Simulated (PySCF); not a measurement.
## C7H8Se: NMR shielding calculation

System: C7H8Se.
Method: GIAO revPBE/pcSseg-1 NMR shielding, non-relativistic, gas phase (PySCF 2.14.0).

The geometry comes from this level: GFN2-xTB. Figures and captions count atoms from 1; the log counts them from 0 in places.

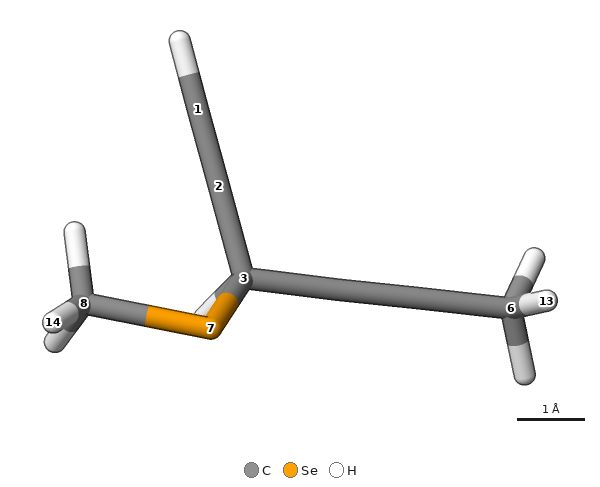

Figure 1. The input geometry (stick view, seen at a tilt; atoms are numbered from 1 in the order of the input). Bond lengths as drawn: C–C 1.20 to 1.44 Å, C–H 1.05 to 1.10 Å and C–Se 1.95 to 2.04 Å.

Input file:
```
{"job": {"kind": "nmr", "xc": "revPBE", "basis": "pcSseg-1", "pop": true}, "charge": 0, "multiplicity": 1}
C     -0.440650     2.359773     1.397241
C     -0.406847     1.395926     0.686242
C     -0.382931     0.215187    -0.138052
C      0.957420    -0.292940    -0.299800
C      2.077247    -0.710992    -0.404701
C      3.425581    -1.207113    -0.555497
Se    -1.552330    -1.220504     0.714031
C     -3.200891    -0.171249     0.684429
H     -0.453934     3.215836     2.003278
H     -0.853586     0.405429    -1.111155
H      3.516631    -1.770031    -1.483834
H      4.128300    -0.374497    -0.574344
H      3.673828    -1.860481     0.280170
H     -3.967755    -0.764619     1.174373
H     -3.490024     0.032572    -0.344732
H     -3.037658     0.756646     1.228423
```

The first line tells a small driver script what to run in PySCF; the rest is the geometry in Å.

Machine: 1 CPU thread, shared host.

Run as:
```bash
OMP_NUM_THREADS=1 python <driver script> task.json out
```

Output:
```
coarse grid: 63368 points
cycle   1  E = -2672.2966488302  dE = -1.741e-01  |g| = 1.014e+00  |ddm| = 4.419e+00
cycle   2  E = -2672.1881512449  dE =  1.085e-01  |g| = 1.063e+00  |ddm| = 1.839e+00
cycle   3  E = -2672.3738673400  dE = -1.857e-01  |g| = 3.963e-01  |ddm| = 1.523e+00
cycle   4  E = -2672.4000533187  dE = -2.619e-02  |g| = 2.643e-01  |ddm| = 5.560e-01
cycle   5  E = -2672.4165392353  dE = -1.649e-02  |g| = 6.281e-02  |ddm| = 2.554e-01
cycle   6  E = -2672.4176306161  dE = -1.091e-03  |g| = 1.731e-02  |ddm| = 9.679e-02
cycle   7  E = -2672.4176959674  dE = -6.535e-05  |g| = 3.495e-03  |ddm| = 2.246e-02
cycle   8  E = -2672.4176981673  dE = -2.200e-06  |g| = 2.273e-03  |ddm| = 6.672e-03
final grid: 134512 points
cycle   9  E = -2672.4177250328  dE =  8.422e-06  |g| = 6.196e-03  |ddm| = 9.590e-03
cycle  10  E = -2672.4176508236  dE =  7.421e-05  |g| = 1.813e-02  |ddm| = 1.848e-02
cycle  11  E = -2672.4177346005  dE = -8.378e-05  |g| = 8.476e-04  |ddm| = 1.376e-02
cycle  12  E = -2672.4177347472  dE = -1.467e-07  |g| = 2.532e-04  |ddm| = 7.562e-04
cycle  13  E = -2672.4177347623  dE = -1.501e-08  |g| = 6.140e-05  |ddm| = 2.351e-04
cycle  14  E = -2672.4177347632  dE = -9.122e-10  |g| = 6.152e-06  |ddm| = 5.678e-05
```

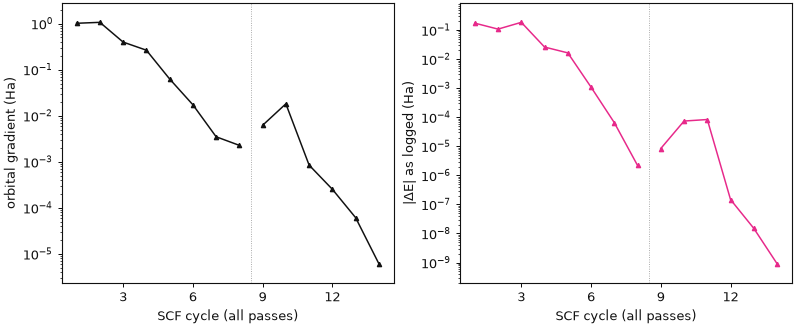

Figure 2. Convergence of the self-consistent field: orbital gradient and size of the energy change against the SCF cycle. The dotted line marks the change from a coarse to the final integration grid. The first 8 cycles use a coarse grid, the final grid takes over at cycle 9, and the field converges after 14 cycles in all.

```
converged SCF energy = -2672.4177347632

GIAO shielding tensors (ppm)
atom      isotropic    diamagn.    paramagn.     s11        s22        s33       span
  0 C      108.044     255.278    -147.234     44.093     49.545    230.494    186.401
  1 C       99.802     264.068    -164.267     -4.849     10.774    293.480    298.330
  2 C      151.459     243.905     -92.446    128.576    161.185    164.616     36.039
  3 C      105.850     254.410    -148.560     16.857     24.867    275.826    258.968
  4 C       96.198     265.725    -169.528     18.836     22.120    247.637    228.801
  5 C      176.892     254.926     -78.034    168.394    168.850    193.432     25.038
  6 Se    1196.318    2998.464   -1802.146    500.688   1142.552   1945.715   1445.027
  7 C      163.591     246.899     -83.308    143.541    164.223    183.010     39.469
  8 H       29.836      35.241      -5.405     24.915     25.443     39.151     14.236
  9 H       27.165      29.016      -1.851     23.599     25.387     32.508      8.909
 10 H       29.719      28.385       1.333     24.605     28.053     36.498     11.893
 11 H       29.677      28.631       1.046     24.571     28.071     36.388     11.817
 12 H       29.677      29.166       0.511     24.555     28.362     36.112     11.557
 13 H       29.979      27.533       2.446     24.874     26.468     38.595     13.721
 14 H       29.459      29.006       0.453     23.931     26.875     37.572     13.641
 15 H       29.076      29.370      -0.293     23.499     28.359     35.370     11.871
```

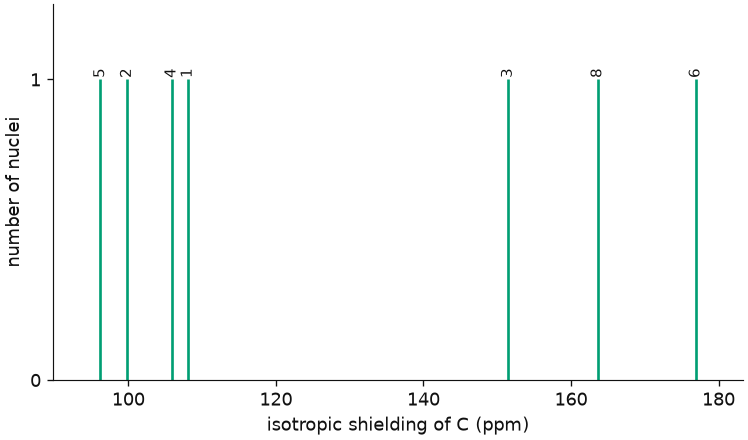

Figure 3. Isotropic shieldings of the carbon nuclei in this fixed geometry, labelled by atom number; shielding grows to the right, so chemical shift grows to the left. The least shielded is C5 (96.2 ppm), the most shielded C6 (176.9 ppm).

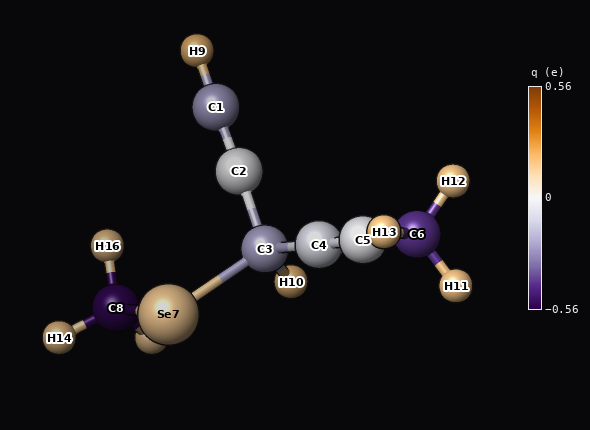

Figure 4. IAO charges, as the colour of each atom (ball-and-stick view, seen at a tilt; atoms are numbered from 1 in the order of the input). By element: C −0.53 to −0.02, Se +0.15 and H +0.15 to +0.20 e.

Summary:

```tsv
quantity	value
outcome	converged
total energy	−2672.417735 hartree
HOMO	−4.95 eV
LUMO	−1.43 eV
dipole moment	0.77 D
isotropic shielding, C	96.2 to 176.9 ppm
isotropic shielding, Se	1196.3 ppm
isotropic shielding, H	27.2 to 30.0 ppm
wall time	46 s
peak memory	1 GiB
```

Settings chosen away from the usual ones: revPBE/pcSseg-1. Spin–orbit coupling is left out, which matters for the heavy atoms.

Hardware used: one thread of Arm Neoverse V1. The machine was shared with other jobs.
